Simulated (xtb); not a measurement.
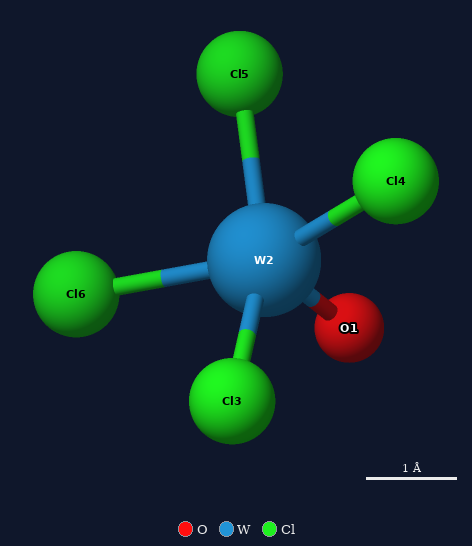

Fig. 1: The structure as given in the input (ball-and-stick view, seen at a tilt; atoms are numbered from 1 in the order of the input). Sticks mark near contacts. Bond lengths as drawn: Cl–W 2.25 Å and O–W 1.69 Å.

## Frequency calculation of WCl4O

- system: WCl4O, SMILES [O]=[W]([Cl])([Cl])([Cl])[Cl]
- method: GFN1-xTB (xtb 6.7.1 later snapshot)

The geometry was optimised with GFN1-xTB.

## Output
```
* xtb version 6.7.1
   ID    Z sym.   atoms
    1    8 o      1
    2   74 w      2
    3   17 cl     3-6

           -------------------------------------------------
          |                Calculation Setup                |
           -------------------------------------------------

          program call               : xtb -I xcontrol --hess --gfn 1 -- coord
          coordinate file            : coord
          omp threads                :                     1

           -------------------------------------------------
          |                 G F N 1 - x T B                 |
           -------------------------------------------------

      * Hamiltonian:
        H0-scaling (s, p, d)           1.850000    2.250000    2.000000
        zeta-weighting                 0.000000
      * Dispersion:
        s8                             2.400000
        a1                             0.630000
        a2                             5.000000
        s9                             0.000000
      * Repulsion:
        kExp                           1.500000
        rExp                           1.000000
      * Coulomb:
        alpha                          2.000000
        third order                    atomic
        anisotropic                    false
      * Halogen bond correction:
        rad-scale                      1.300000
        damping                        0.440000

          ...................................................
          :                      SETUP                      :
          :.................................................:
          :  # basis functions                  54          :
          :  # atomic orbitals                  49          :
          :  # shells                           17          :
          :  # electrons                        40          :
          :  # halogen bonds                     4          :
          :  max. iterations                   250          :
          :  Hamiltonian                  GFN1-xTB          :
          :  restarted?                      false          :
          :  GBSA solvation                  false          :
          :  PC potential                    false          :
          :  electronic temp.          300.0000000     K    :
          :  accuracy                    1.0000000          :
          :  -> integral cutoff          0.2500000E+02      :
          :  -> integral neglect         0.1000000E-07      :
          :  -> SCF convergence          0.1000000E-05 Eh   :
          :  -> wf. convergence          0.2000000E-04 e    :
          :  Broyden damping             0.4000000          :
          :  net charge                          0          :
          :  unpaired electrons                  0          :
          ...................................................

 iter      E             dE          RMSdq      gap      omega  full diag
   1    -24.2717432 -0.242717E+02  0.925E+00    4.14       0.0  T
   2    -24.2965574 -0.248142E-01  0.449E+00    3.58       1.0  T
   3    -24.2955416  0.101581E-02  0.200E+00    3.27       1.0  T
   4    -24.2994499 -0.390832E-02  0.885E-01    3.27       1.0  T
   5    -24.3017529 -0.230296E-02  0.392E-02    3.29       1.0  T
   6    -24.3017626 -0.972862E-05  0.818E-03    3.30       5.0  T
   7    -24.3017631 -0.512301E-06  0.954E-04    3.30      42.8  T
   8    -24.3017632 -0.578133E-08  0.958E-05    3.30     426.2  T
   9    -24.3017632 -0.357083E-10  0.155E-06    3.30   26288.7  T

   *** convergence criteria satisfied after 9 iterations ***

         #    Occupation            Energy/Eh            Energy/eV
      -------------------------------------------------------------
         1        2.0000           -0.9740766             -26.5060
       ...           ...                  ...                  ...
        14        2.0000           -0.5375790             -14.6283
        15        2.0000           -0.5148807             -14.0106
        16        2.0000           -0.5148343             -14.0094
        17        2.0000           -0.5087861             -13.8448
        18        2.0000           -0.5033900             -13.6979
        19        2.0000           -0.5033727             -13.6975
        20        2.0000           -0.4953188             -13.4783 (HOMO)
        21                         -0.3742176             -10.1830 (LUMO)
        22                         -0.3041360              -8.2760
        23                         -0.3040077              -8.2725
        24                         -0.2369589              -6.4480
        25                         -0.2068927              -5.6298
       ...                                ...                  ...
        49                          0.7677370              20.8912
      -------------------------------------------------------------
                  HL-Gap            0.1211012 Eh            3.2953 eV
             Fermi-level           -0.4347682 Eh          -11.8306 eV

 SCC (total)                   0 d,  0 h,  0 min,  0.009 sec
 SCC setup                      ...        0 min,  0.000 sec (  0.855%)
 Dispersion                     ...        0 min,  0.000 sec (  0.274%)
 classical contributions        ...        0 min,  0.000 sec (  0.093%)
 integral evaluation            ...        0 min,  0.002 sec ( 24.266%)
 iterations                     ...        0 min,  0.003 sec ( 35.218%)
 molecular gradient             ...        0 min,  0.003 sec ( 37.685%)
 printout                       ...        0 min,  0.000 sec (  1.504%)

         :::::::::::::::::::::::::::::::::::::::::::::::::::::
         ::                     SUMMARY                     ::
         :::::::::::::::::::::::::::::::::::::::::::::::::::::
         :: total energy             -24.228890135426 Eh    ::
         :: gradient norm              0.000022439208 Eh/a0 ::
         :: HOMO-LUMO gap              3.295330483496 eV    ::
         ::.................................................::
         :: SCC energy               -24.301763150870 Eh    ::
         :: -> electrostatic           0.126082903002 Eh    ::
         :: repulsion energy           0.077180491982 Eh    ::
         :: dispersion energy         -0.004307476538 Eh    ::
         :: halogen bond corr.         0.000000000000 Eh    ::
         :: add. restraining           0.000000000000 Eh    ::
         :: total charge              -0.000000000000 e     ::
         :::::::::::::::::::::::::::::::::::::::::::::::::::::

           -------------------------------------------------
          |                Numerical Hessian                |
           -------------------------------------------------
step length          :   0.00500
SCC accuracy         :   0.05000
Hessian scale factor :   1.00000
frozen atoms in %    :   0.00000    0
RMS gradient         :   0.00002
estimated CPU  time      0.00 min

writing file <hessian>, containing the non-mass-weighted Hessian matrix in atomic units (Eₕ/Bohr²).

 projected vibrational frequencies (cm⁻¹)
eigval :       -0.00     0.00     0.00     0.00     0.00     0.00
eigval :       37.66   147.97   152.20   152.40   221.99   222.29
eigval :      224.46   309.79   393.25   396.07   396.13  1085.03
           -------------------------------------------------
          |                Property Printout                |
           -------------------------------------------------

    * Orbital Energies and Occupations

         #    Occupation            Energy/Eh            Energy/eV
      -------------------------------------------------------------
         1        2.0000           -0.9740766             -26.5060
       ...           ...                  ...                  ...
         8        2.0000           -0.5744620             -15.6319
         9        2.0000           -0.5636683             -15.3382
        10        2.0000           -0.5601472             -15.2424
        11        2.0000           -0.5482799             -14.9195
        12        2.0000           -0.5415016             -14.7350
        13        2.0000           -0.5414931             -14.7348
        14        2.0000           -0.5375790             -14.6283
        15        2.0000           -0.5148807             -14.0106
        16        2.0000           -0.5148343             -14.0094
        17        2.0000           -0.5087861             -13.8448
        18        2.0000           -0.5033900             -13.6979
        19        2.0000           -0.5033727             -13.6975
        20        2.0000           -0.4953188             -13.4783 (HOMO)
        21                         -0.3742176             -10.1830 (LUMO)
        22                         -0.3041360              -8.2760
        23                         -0.3040077              -8.2725
        24                         -0.2369589              -6.4480
        25                         -0.2068927              -5.6298
        26                         -0.0967123              -2.6317
        27                         -0.0946486              -2.5755
        28                         -0.0936893              -2.5494
        29                         -0.0936816              -2.5492
        30                         -0.0933830              -2.5411
        31                         -0.0916131              -2.4929
       ...                                ...                  ...
        49                          0.7677371              20.8912
      -------------------------------------------------------------
                  HL-Gap            0.1211012 Eh            3.2953 eV
             Fermi-level           -0.4347682 Eh          -11.8306 eV

  Mulliken/CM5 charges         n(s)   n(p)   n(d)
     1     -0.60379 -0.85354   1.738  4.865  0.000
     2      1.80969  2.38588   0.377  0.912  2.902
     3     -0.30144 -0.38305   1.877  5.434 -0.010
     4     -0.30151 -0.38312   1.877  5.434 -0.010
     5     -0.30144 -0.38306   1.877  5.434 -0.010
     6     -0.30151 -0.38311   1.877  5.434 -0.010

Wiberg/Mayer (AO) data.
largest (>0.10) Wiberg bond orders for each atom

 ---------------------------------------------------------------------------
     #   Z sym  total        # sym  WBO       # sym  WBO       # sym  WBO
 ---------------------------------------------------------------------------
     1   8      2.255 --     2      2.037
     2  74      6.227 --     1      2.037     3      1.048     5      1.048
                             6      1.048     4      1.048
     3  17      1.210 --     2      1.048
     4  17      1.209 --     2      1.048
     5  17      1.210 --     2      1.048
     6  17      1.209 --     2      1.048
 ---------------------------------------------------------------------------

Topologies differ in total number of bonds
Writing topology from bond orders to xtbtopo.mol

 dipole moment from electron density (au)
     X       Y       Z
   1.0704   0.1107   0.2174  total (Debye):    2.791

           -------------------------------------------------
          |               Frequency Printout                |
           -------------------------------------------------
 projected vibrational frequencies (cm⁻¹)
eigval :       -0.00     0.00     0.00     0.00     0.00     0.00
eigval :       37.66   147.97   152.20   152.40   221.99   222.29
eigval :      224.46   309.79   393.25   396.07   396.13  1085.03
 reduced masses (amu)
    1:     34.01    2:     43.34    3:     36.68    4:     40.50    5:     51.06    6:     46.10
    7:     35.45    8:     46.87    9:     38.41   10:     38.47   11:     18.79   12:     18.77
   13:     35.45   14:     35.45   15:     36.31   16:     42.88   17:     42.88   18:     17.26
 IR intensities (km·mol⁻¹)
    1:      0.64    2:      0.24    3:      0.53    4:      0.05    5:      0.07    6:      0.04
    7:      0.00    8:     29.03    9:     51.36   10:     51.58   11:     50.06   12:     50.06
   13:      0.00   14:      0.00   15:      6.13   16:    200.49   17:    200.25   18:     64.19
Molecule has the following symmetry elements: (C4) (C2) 4*(sigma)
It seems to be the C4v point group
 Raman intensities (Ä⁴*amu⁻¹)
    1:      0.00    2:      0.00    3:      0.00    4:      0.00    5:      0.00    6:      0.00
    7:      0.00    8:      0.00    9:      0.00   10:      0.00   11:      0.00   12:      0.00
   13:      0.00   14:      0.00   15:      0.00   16:      0.00   17:      0.00   18:      0.00
 output can be read by thermo (or use thermo option).
 writing <g98.out> molden fake output.
 recommended (thermochemical) frequency scaling factor: 1.0
           -------------------------------------------------
          |             Thermodynamic Functions             |
           -------------------------------------------------

c4v symmetry found (for desy threshold:  0.10E+00) used in thermo

          ...................................................
          :                      SETUP                      :
          :.................................................:
          :  # frequencies                          12      :
          :  # imaginary freq.                       0      :
          :  linear?                             false      :
          :  only rotor calc.                    false      :
          :  symmetry                              c4v      :
          :  rotational number                       4      :
          :  scaling factor                  1.0000000      :
          :  rotor cutoff                   50.0000000 cm⁻¹ :
          :  imag. cutoff                  -20.0000000 cm⁻¹ :
          :.................................................:

    mode    ω/cm⁻¹     T·S(HO)/kcal·mol⁻¹    T·S(FR)/kcal·mol⁻¹   T·S(vib)
   ------------------------------------------------------------------------
       1     37.66    -1.60359 ( 24.35%)    -1.14024 ( 75.65%)    -1.25307
       2    147.97    -0.80447 ( 98.71%)    -0.73507 (  1.29%)    -0.80358
       3    152.20    -0.78846 ( 98.85%)    -0.72671 (  1.15%)    -0.78775
       4    152.40    -0.78771 ( 98.85%)    -0.72632 (  1.15%)    -0.78701
       5    221.99    -0.57925 ( 99.74%)    -0.61493 (  0.26%)    -0.57934
       6    222.29    -0.57851 ( 99.74%)    -0.61452 (  0.26%)    -0.57860
       7    224.46    -0.57330 ( 99.75%)    -0.61165 (  0.25%)    -0.57339
   ------------------------------------------------------------------------

   temp. (K)  partition function   enthalpy   heat capacity  entropy
                                   cal/mol     cal/K/mol   cal/K/mol   J/K/mol
 298.15  VIB   319.                 3602.171     18.708     22.359
         ROT  0.207E+06              888.727      2.981     27.309
         INT  0.662E+08             4490.899     21.689     49.668
         TR   0.193E+27             1481.212      4.968     43.380
         TOT                        5972.1112    26.6568    93.0482   389.3135

       T/K    H(0)-H(T)+PV         H(T)/Eh          T*S/Eh         G(T)/Eh
   ------------------------------------------------------------------------
    298.15    0.951717E-02    0.180358E-01    0.442102E-01   -0.261744E-01
   ------------------------------------------------------------------------

         :::::::::::::::::::::::::::::::::::::::::::::::::::::
         ::                  THERMODYNAMIC                  ::
         :::::::::::::::::::::::::::::::::::::::::::::::::::::
         :: total free energy         -24.255064529408 Eh   ::
         ::.................................................::
         :: total energy              -24.228890135426 Eh   ::
         :: zero point energy           0.008518622107 Eh   ::
         :: G(RRHO) w/o ZPVE           -0.034693016089 Eh   ::
         :: G(RRHO) contrib.           -0.026174393982 Eh   ::
         :::::::::::::::::::::::::::::::::::::::::::::::::::::

           -------------------------------------------------
          | TOTAL ENERGY              -24.228890135426 Eh   |
          | TOTAL ENTHALPY            -24.210854348257 Eh   |
          | TOTAL FREE ENERGY         -24.255064529408 Eh   |
          | GRADIENT NORM               0.000022440253 Eh/α |
          | HOMO-LUMO GAP               3.295330719957 eV   |
           -------------------------------------------------

------------------------------------------------------------------------
------------------------------------------------------------------------
 total:
 *  cpu-time:     0 d,  0 h,  0 min,  0.294 sec
 * ratio c/w:     1.000 speedup
 SCF:
 *  cpu-time:     0 d,  0 h,  0 min,  0.009 sec
 * ratio c/w:     1.000 speedup
 analytical hessian:
 *  cpu-time:     0 d,  0 h,  0 min,  0.280 sec
 * ratio c/w:     1.000 speedup
```

## Standard error
```
normal termination of xtb
```

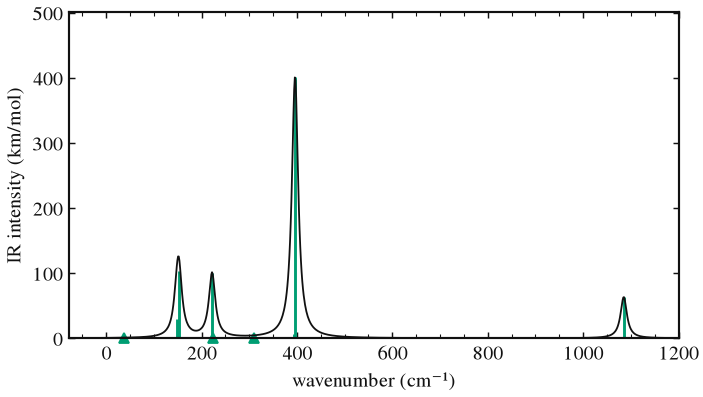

Fig. 2: Harmonic infrared spectrum, unscaled: sticks (degenerate modes added up, dark ones marked on the axis) with a Lorentzian envelope of 16 cm⁻¹ full width, scaled to the tallest stick. 12 modes from 38 to 1085 cm⁻¹, none imaginary. The strongest line is at 396 cm⁻¹ (401 km/mol). All modes, in cm⁻¹ (km/mol): 38 (0.0), 148 (29), 152 (51), 152 (52), 222 (50), 222 (50), 224 (0.0), 310 (0.0), 393 (6.1), 396 (200), 396 (200), 1085 (64).

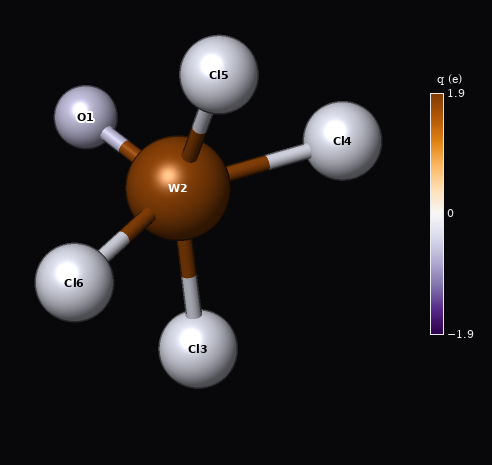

Fig. 3: Mulliken charges, as the colour of each atom (ball-and-stick view, seen at a tilt; atoms are numbered from 1 in the order of the input). By element: O −0.60, W +1.81 and Cl −0.30 e.

This output came from the following input.

## Input file (coord)
```
$coord
     -3.276010312390     -0.339016866758     -0.664616678031  o
     -0.168166727830     -0.017423274869     -0.034071762027  w
      0.662273417636     -3.088436097260      2.785512999482  cl
      1.751303685997     -2.496630566811     -2.904679128901  cl
      1.063878013642      3.266845140686     -2.435346748589  cl
     -0.033278077055      2.674680562273      3.253182420805  cl
$end
```

## File xcontrol
```
$hess
   sccacc=0.05
$end
```

Run as:
```bash
xtb -I xcontrol --hess --gfn 1 -- coord > run.log 2> xtb.err
```

## Results in brief

```json
{"quantity": "outcome", "value": "converged"}
{"quantity": "electrons treated", "value": "40"}
{"quantity": "total energy", "value": "−24.228890 hartree"}
{"quantity": "dispersion energy", "value": "−0.004307 hartree"}
{"quantity": "basis functions", "value": "54"}
{"quantity": "HOMO", "value": "−13.48 eV"}
{"quantity": "LUMO", "value": "−10.18 eV"}
{"quantity": "zero-point energy", "value": "0.008519 hartree"}
{"quantity": "dipole moment", "value": "2.79 D"}
{"quantity": "wavenumbers, lowest and highest", "value": "38 and 1085 cm⁻¹"}
{"quantity": "hardware", "value": "1 thread of Arm Neoverse V2, 24 GiB of memory available, shared host"}
{"quantity": "peak memory", "value": "0.073 GiB"}
```

## Notes

Settings chosen away from the usual ones: method = gfn1-xtb; task = frequencies; x = {"hess_scc_accuracy": 0.05}; geo = {"prev": "A"}.
